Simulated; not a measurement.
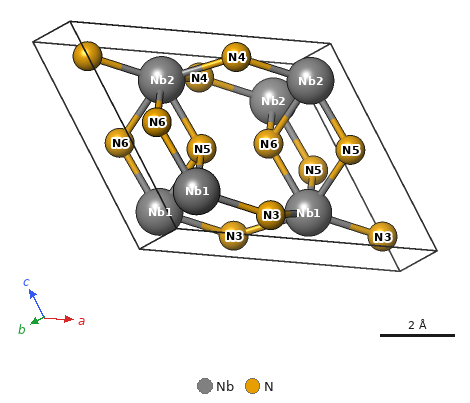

Fig. 1: The structure (ball-and-stick view of the cell 2 times as large as that of the calculation, set on its symmetry axes, seen at an oblique angle; atoms are numbered from 1 in the order of the input).

**Single-point calculation of NbN2**

NbN2 (C2/m, 6 atoms in the cell), computed with DFT PBEsol, scalar-relativistic, plane waves, PAW, spin-polarised.

Figures and captions count atoms from 1; the log counts them from 0 in places.

## Input file
```yaml
crystal:
  lattice:
    - [3.7891462687, -1.3736059701, 0.0]
    - [3.7891462687, 1.3736059701, 0.0]
    - [-3.0990508358, 0.0, 5.4954431642]
  atoms:
    - { symbol: Nb, position: [0.1574, 0.1574, 0.1965] }
    - { symbol: Nb, position: [0.8426, 0.8426, 0.8035] }
    - { symbol: "N", position: [0.4059, 0.4059, 0.1084] }
    - { symbol: "N", position: [0.5941, 0.5941, 0.8916] }
    - { symbol: "N", position: [0.86, 0.86, 0.472] }
    - { symbol: "N", position: [0.14, 0.14, 0.528] }
basis:
  ecutwfc: 420
kpoints:
  mp_grid: { grid: [8, 8, 4] }
hamiltonian:
  xc: pbesol
scf:
  occupations: { method: gaussian, width: 0.1 }
  lower_state_search: "off"
output:
  forces: true
  stress: true
  eigenvalues: true
  populations: true
magnetization:
  spin_polarized: true
```

Machine: 2 threads of Intel Xeon (Sapphire Rapids), 32 GiB of memory available, shared host.

Launch command:
```bash
dft run input.yaml --threads 2 --pin off --max-ram 6144MiB --backend cpu --events-out ev --progress --plain --runs-dir out
```

## The program's output
```
band count auto-derived: 32 (N_el = 46.0; filled up to band 23; 29 by the electrons, moments and atoms)
Engine: dft, x86_64-unknown-linux-gnu
Pseudopotentials: kind: paw
Pseudopotential: Nb, paw, valence charge 13, recommended cutoff 420 eV (normal), Nb.paw
Pseudopotential: N, paw, valence charge 5, recommended cutoff 420 eV (normal), N.paw
Functional definition: PBEsol
  exchange = pbesol_x
  correlation = pbesol_c
Crystal: 6 atoms, lattice volume = 57.205 Å³
Basis set: ecut = 420 eV, 1129 PW (Γ), exchange–correlation on 54×54×90 points (8 copies of the dense FFT grid, shifted against one another)
Bands: 32, of which v1, the nominal top of the filled ones, is band 23 counted from 1 (22 counted from 0)
Symmetry: 4 space group operations
Space group: C2/m (ITA 12), of the structure as read, at distance tolerance 3.9e-5 Å
k-points: 78 of 256
Non-local potential: Nb, projectors of the file, l = 0: 3, l = 1: 2, l = 2: 2, l = 3: 1
Non-local potential: N, projectors of the file, l = 0: 2, l = 1: 2, l = 2: 1
PAW form: soft (Blöchl's): semilocal exchange-correlation on the pseudo side does not see the compensation charge
PAW frozen core: Nb, regenerated for the run's functional, and the local potential with it (the file was generated under x = pbe(κ = 0.804, μ = 0.2195149727645171), c = pbe(β = 0.06672455060314922))
PAW frozen core: N, regenerated for the run's functional, and the local potential with it (the file was generated under x = pbe(κ = 0.804, μ = 0.2195149727645171), c = pbe(β = 0.06672455060314922))
PAW one-centre angular grid: Nb, 590 points (default); XC on 64 Gauss nodes
PAW one-centre angular grid: N, 110 points (default); XC on 64 Gauss nodes
Initial density: superposition of atomic densities (chi_scale 0.1, normalization cell, long waves kept (reshape's long-wave potential 0.12 eV rms))
Initial wavefunctions: pseudopotential atomic-orbital guess
Functional: x = pbesol(κ = 0.804, μ = 0.12345679012345678), c = pbesol(β = 0.046)
SCF iter   1: F=—  HF=-10508.444498 eV  |F-HF|=—  |Δ(HF+E_count)|=         —  Δρ=6.12e-2 (↑6.12e-2 ↓6.12e-2)  dr2=1.37e1  dr2_m=0.00e0  M=0.000 μB ∫|m|=0.000 μB  β_m=0.30  ethr=3.10e-3  ⟨swp⟩=6.0  Hψ=11238  notcnv=0
preconditioner: auto → Kerker (q_TF=auto, 2.631 Å⁻¹)  [metal: Δε(μ)=0.092 eV  Ē_g=17.496 eV  σ=0.100 eV  W_gap=0.48  n_scr=18 (ndim 8)  ℏωp=31.8 eV  f_vac=0.000  D(μ)=0.34/eV (n_scr^D=0)]
spin=Collinear: Kerker preconditioning applied to the charge; magnetization (m = ρ↑ − ρ↓) channel mixes plain (no charge-response kernel on spin).
SCF iter   2: F=—  HF=-10506.732285 eV  |F-HF|=—  |Δ(HF+E_count)|=    1.71e0  Δρ=3.50e-2 (↑3.50e-2 ↓3.50e-2)  dr2=4.64e0  dr2_m=0.00e0  M=0.000 μB ∫|m|=0.000 μB  β_m=0.45  ethr=3.10e-3  ⟨swp⟩=2.2  Hψ=4292  notcnv=0  defer=263
preconditioner: auto → Resta (q_TF=auto, 2.631 Å⁻¹)  ε∞=4.4  [insulator: Δε(μ)=0.183 eV  Ē_g=17.361 eV  σ=0.100 eV  W_gap=0.80  n_scr=18 (ndim 8)  ℏωp=31.8 eV  f_vac=0.000  D(μ)=0.17/eV (n_scr^D=0)  ε∞_Penn≈4.4]
spin=Collinear: Resta preconditioning applied to the charge; magnetization (m = ρ↑ − ρ↓) channel mixes plain (no charge-response kernel on spin).
SCF iter   3: F=—  HF=-10503.681403 eV  |F-HF|=—  |Δ(HF+E_count)|=    3.05e0  Δρ=4.26e-2 (↑4.26e-2 ↓3.64e-2)  dr2=5.27e-1  dr2_m=6.62e-1  M=2.377 μB ∫|m|=2.377 μB  ethr=3.10e-3  ⟨swp⟩=2.8  Hψ=3907  notcnv=0  defer=264
Mixer restart at iter 3: flushing history
SCF iter   4: F=—  HF=-10505.564520 eV  |F-HF|=—  |Δ(HF+E_count)|=         —  Δρ=3.32e-2 (↑3.15e-2 ↓3.32e-2)  dr2=3.42e-1  dr2_m=4.36e-1  M=0.169 μB ∫|m|=0.415 μB  β_m=0.45  ethr=1.15e-3  ⟨swp⟩=3.8  Hψ=10171  notcnv=0  defer=453
SCF iter   5: F=—  HF=-10505.688125 eV  |F-HF|=—  |Δ(HF+E_count)|=   1.24e-1  Δρ=1.98e-2 (↑1.96e-2 ↓1.98e-2)  dr2=1.33e-1  dr2_m=1.71e-1  M=0.092 μB ∫|m|=0.293 μB  β_m=0.73  ethr=7.43e-4  ⟨swp⟩=2.1  Hψ=7067  notcnv=0  defer=487
SCF iter   6: F=—  HF=-10505.794489 eV  |F-HF|=—  |Δ(HF+E_count)|=   1.06e-1  Δρ=8.41e-3 (↑6.16e-3 ↓8.41e-3)  dr2=1.83e-1  dr2_m=3.13e-3  M=0.017 μB ∫|m|=0.089 μB  β_m=0.57  ethr=2.88e-4  ⟨swp⟩=2.1  Hψ=7791  notcnv=0  defer=487
SCF iter   7: F=—  HF=-10505.771427 eV  |F-HF|=—  |Δ(HF+E_count)|=   2.31e-2  Δρ=2.12e-3 (↑2.12e-3 ↓1.97e-3)  dr2=1.52e-3  dr2_m=1.77e-3  M=0.008 μB ∫|m|=0.067 μB  β_m=0.79  ethr=2.88e-4  ⟨swp⟩=1.7  Hψ=6646  notcnv=0  defer=509
Mixer restart at iter 7: flushing history
SCF iter   8: F=—  HF=-10505.773308 eV  |F-HF|=—  |Δ(HF+E_count)|=         —  Δρ=5.73e-4 (↑5.73e-4 ↓5.73e-4)  dr2=9.00e-4  dr2_m=0.00e0  M=0.000 μB ∫|m|=0.000 μB  β_m=0.79  ethr=3.31e-6  ⟨swp⟩=5.2  Hψ=7091  notcnv=0  defer=167
SCF iter   9: F=—  HF=-10505.773402 eV  |F-HF|=—  |Δ(HF+E_count)|=   9.38e-5  Δρ=6.69e-4 (↑6.69e-4 ↓6.69e-4)  dr2=1.30e-3  dr2_m=0.00e0  M=0.000 μB ∫|m|=0.000 μB  β_m=0.51  ethr=1.96e-6  ⟨swp⟩=2.0  Hψ=4179  notcnv=0  defer=167
SCF iter  10: F=—  HF=-10505.773171 eV  |F-HF|=—  |Δ(HF+E_count)|=   2.31e-4  Δρ=1.08e-4 (↑1.08e-4 ↓1.08e-4)  dr2=3.06e-5  dr2_m=0.00e0  M=0.000 μB ∫|m|=0.000 μB  β_m=0.79  ethr=1.96e-6  ⟨swp⟩=2.0  Hψ=3068  notcnv=0  defer=167
SCF iter  11: F=—  HF=-10505.773173 eV  |F-HF|=—  |Δ(HF+E_count)|=   1.78e-6  Δρ=7.04e-5 (↑7.04e-5 ↓7.04e-5)  dr2=2.10e-5  dr2_m=0.00e0  M=0.000 μB ∫|m|=0.000 μB  β_m=0.60  ethr=6.64e-8  ⟨swp⟩=2.0  Hψ=3296  notcnv=0  defer=167
SCF iter  12: F=—  HF=-10505.773171 eV  |F-HF|=—  |Δ(HF+E_count)|=   2.32e-6  Δρ=1.04e-5 (↑1.04e-5 ↓1.04e-5)  dr2=2.20e-7  dr2_m=0.00e0  M=0.000 μB ∫|m|=0.000 μB  β_m=0.80  ethr=4.57e-8  ⟨swp⟩=2.0  Hψ=2857  notcnv=0  defer=167
SCF iter  13: F=-10505.773171 eV  HF=-10505.773171 eV  |F-HF|=9.05e-9  |Δ(HF+E_count)|=   2.38e-8  Δρ=2.37e-6 (↑2.37e-6 ↓2.37e-6)  dr2=1.43e-8  dr2_m=0.00e0  M=0.000 μB ∫|m|=0.000 μB  ethr=2.17e-10  ⟨swp⟩=10.0  Hψ=11800  notcnv=0
SCF 1 converged in 13 iterations: F = -10505.773171 eV  dr2 = 1.43e-8
  greatest PAW one-centre occupation: 0.998 electrons in one spin orbital (limit 2), on the Nb atom at site 1 (counted from 0), in its partial waves of l = 0
```

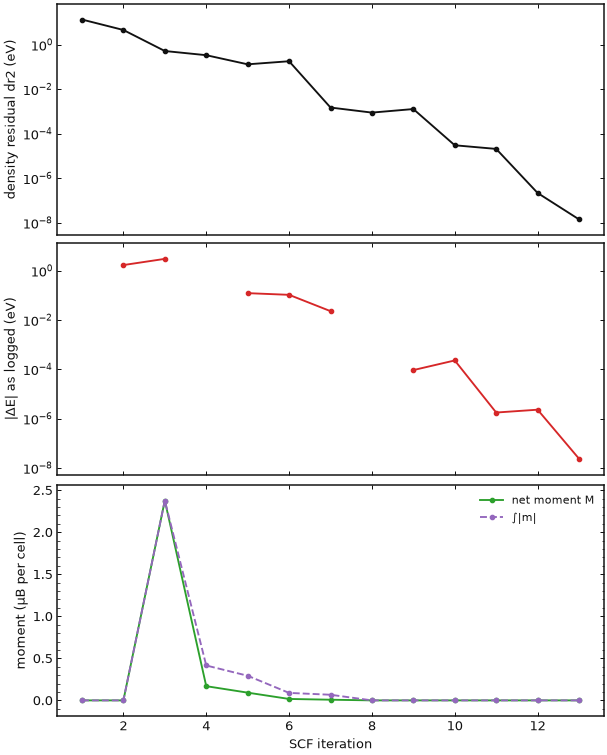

Fig. 2: Convergence of the self-consistent field: density residual dr2, size of the energy change and magnetic moment against the SCF iteration. The residual falls almost steadily, with no more than small rises. The net moment starts and ends at 0.0 μB per cell, with excursions between 0.0 and 2.4 on the way, and ∫|m| falls to zero.

```
SCF converged after 13 iterations
Magnetization: 0.0000 μB (23.0000 up, 23.0000 down)
Absolute magnetization: 0.0000 μB (∫|ρ↑−ρ↓|)
Spin contamination: 0.0000 ħ² per cell (⟨S²⟩ above its minimum at these occupations)
Per-site moments (μB) at R_I (Å): [(0.0, 0.8888887362269515), (0.0, 0.8888887362269517), (0.0, 0.9025743140993292), (0.0, 0.9025743140993291), (0.0, 0.8136683803614538), (0.0, 0.8136683803614538)]
Free energy (F): -10505.773171 eV
Harris-Foulkes:  -10505.773171 eV  (|F-HF|=9.05e-9)
Internal energy: -10505.769922 eV  (E = F + TS)
E sigma→0 (E₀):  -10505.771546 eV
Entropy (-TS):   -0.003249 eV (-0.542 meV/atom)
Fermi energy:    15.223483 eV
--- Per-component energies (eV) ---
  E_band       = -59.857166
  E_kinetic    = 1308.902654
  E_local      = -2011.481460  (includes V_loc(G=0)·N_el)
  E_nonlocal   = 421.390392
  E_hartree    = 620.943892
  E_xc         = -588.725126
  E_vxc        = -731.266017  (∫ρ·V_xc dr)
  E_paw        = -6521.180691  (= ΣΔE_a)
  E_vpaw       = -289.293087  (= ΣTr[D̂ρ^β])
  E_aug_tail   = 0.000372  (compensation charges beyond the density's cutoff)
  E_ewald      = -3736.109767
  E_core_change = 0.489813  (= ΣΔE_core)
  E_smearing   = -0.003249  (= −TS)
  E_closure    = 0.000000  (closes the sum)
  Σ components = -10505.773171   (vs F -10505.773171, Δ=0.00e0)
--- Forces (eV/Å), atoms counted from 1 ---
  atom   1  Nb     2.57605887    -0.00000000     4.11783289
  atom   2  Nb    -2.57605887     0.00000000    -4.11783289
  atom   3  N      1.37170352     0.00000000    -0.47499810
  atom   4  N     -1.37170352    -0.00000000     0.47499810
  atom   5  N      2.46896823     0.00000000     0.13561750
  atom   6  N     -2.46896823    -0.00000000    -0.13561750
  max |Σ_I F_I| component: 2.78e-17 eV/Å
--- Stress (GPa, compression-positive) ---
      -22.394360      -0.000000      14.177082
       -0.000000      30.616706       0.000000
       14.177081       0.000000      12.529955
  P = ⅓ Tr σ = 6.9174 GPa (69.174 kbar)
--- Band table (eV; the first three rows and the last of 156) ---
  k-point 0 ↑: bands = ["-39.4338", "-39.1374", "-16.5344", "-15.4877", "-15.3545", "-14.8916", "-14.7477", "-14.7023", "-1.0681", "1.3656", "2.2760", "4.0128", "8.6809", "9.8569", "9.8772", "12.5857", "12.5869", "12.7915", "13.0905", "13.4205", "13.7877", "13.9642", "15.2511", "16.0598", "17.3486", "18.2417", "18.6410", "19.6144", "21.0372", "21.5333", "21.7158", "21.8732"]
  k-point 1 ↑: bands = ["-39.4300", "-39.1415", "-16.4823", "-15.5153", "-15.3398", "-14.8976", "-14.8018", "-14.6960", "-0.7745", "0.9173", "2.3223", "3.9641", "9.0317", "9.9393", "10.3983", "12.0129", "12.3987", "12.5728", "12.9370", "13.2627", "14.1158", "14.2148", "14.9215", "15.8365", "17.6973", "18.6518", "18.8456", "19.4553", "20.6946", "21.3393", "21.6985", "21.8570"]
  k-point 2 ↑: bands = ["-39.4261", "-39.1457", "-16.4248", "-15.5488", "-15.3217", "-14.9033", "-14.8587", "-14.6901", "-0.1682", "0.1921", "2.3382", "3.9168", "9.7005", "9.8280", "10.9697", "11.4367", "12.3776", "12.6965", "12.7447", "12.7916", "13.6831", "14.8982", "15.0277", "15.0961", "18.3748", "18.8609", "19.3451", "19.7096", "19.7606", "20.8088", "21.5307", "22.0272"]
  k-point 77 ↓: bands = ["-39.4239", "-39.1409", "-16.5448", "-15.7005", "-15.3170", "-14.9073", "-14.7595", "-14.6993", "0.7576", "1.1922", "1.8387", "2.6001", "9.2721", "9.4220", "11.7624", "12.7669", "12.9347", "13.0114", "13.2247", "14.1799", "14.2470", "14.6211", "14.8613", "16.0912", "16.1724", "16.4446", "19.0019", "19.2024", "19.9915", "20.2629", "20.4447", "21.1797"]
--- Löwdin populations: 6 sites ---
  site symbol       q [e]    m [muB]
     0     Nb     12.0742     0.0000
     1     Nb     12.0742     0.0000
     2      N      5.5236     0.0000
     3      N      5.5236     0.0000
     4      N      5.3083     0.0000
     5      N      5.3083     0.0000
  spilling = 0.004084 (of n_electrons = 46.000000)
```

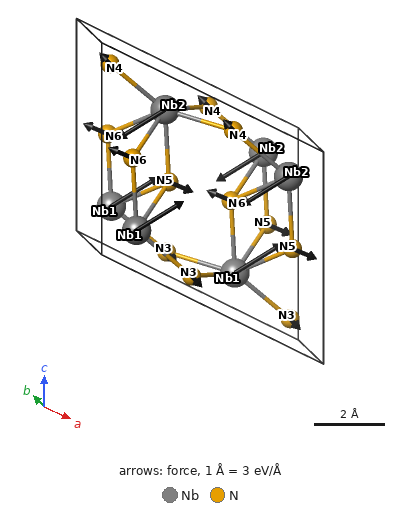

Fig. 3: Forces on the atoms as black arrows (ball-and-stick view of the cell 2 times as large as that of the calculation, set on its symmetry axes, seen slightly off an axis; atoms are numbered from 1 in the order of the input). The largest act on Nb1, Nb2 (4.86 eV/Å); N5, N6 (2.47 eV/Å). The geometry is not a stationary point of this energy.

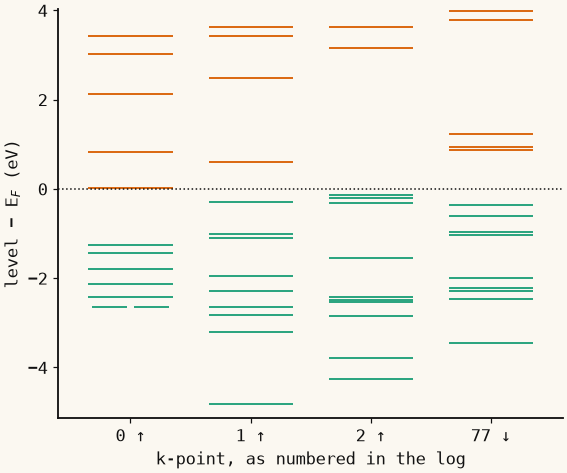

Fig. 4: Kohn–Sham levels near the Fermi level (dotted) at the few k-points that the log prints; levels within 0.02 eV of each other stand side by side. The system is metallic on the full mesh.

## Summary

```json
{"quantity": "outcome", "value": "converged"}
{"quantity": "space group (tolerance 0.01 Å)", "value": "C2/m (12)"}
{"quantity": "electrons treated", "value": "46"}
{"quantity": "free energy", "value": "−10505.7732 eV"}
{"quantity": "Fermi energy", "value": "15.223 eV"}
{"quantity": "gap on the k-point mesh", "value": "none (metallic)"}
{"quantity": "net moment of the cell", "value": "0.00 μB"}
{"quantity": "integrated absolute moment", "value": "0.00 μB"}
{"quantity": "pressure", "value": "6.92 GPa"}
{"quantity": "largest force (length of the vector)", "value": "4.857 eV/Å"}
{"quantity": "wall time", "value": "7 s (CPU time 13 s)"}
{"quantity": "peak memory", "value": "0.54 GiB"}
```

## Remarks

The program warns: spin is on but no starting moments are given.
